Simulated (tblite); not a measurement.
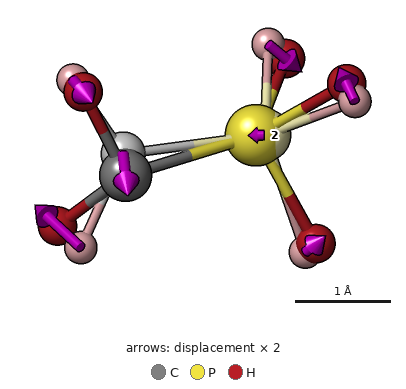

This is a relaxation of CH5P. The starting structure is drawn faded, the final one solid; purple arrows show the displacements, 2 times their true length. The two geometries are superimposed by the best rigid fit.

Style: ball-and-stick. Shown at a tilt.

Theory: tblite, GFN2-xTB geometry optimisation, gas phase. 

What did the optimiser do to the structure, and how much energy did it gain?

After 42 geometry steps the energy has fallen by 13.5 kcal/mol. The atom that moves furthest after the best rigid fit is an H atom (0.44 Å). Largest moves by element: H 0.44 Å, C 0.33 Å, P 0.09 Å. Some distances before and after: C–P 1.639 → 1.693 Å, H–P 1.418 → 1.380 Å, C–H 1.062 → 1.088 Å, H–P 1.402 → 1.426 Å. Bond angles that change, for instance: C–P–H 113.5° → 137.6°, H–P–H 108.7° → 96.2°, P–C–H 123.2° → 110.8°. The run took 0.12 s on 1 thread of AMD EPYC 7R43 64-Core Processor (shared host).
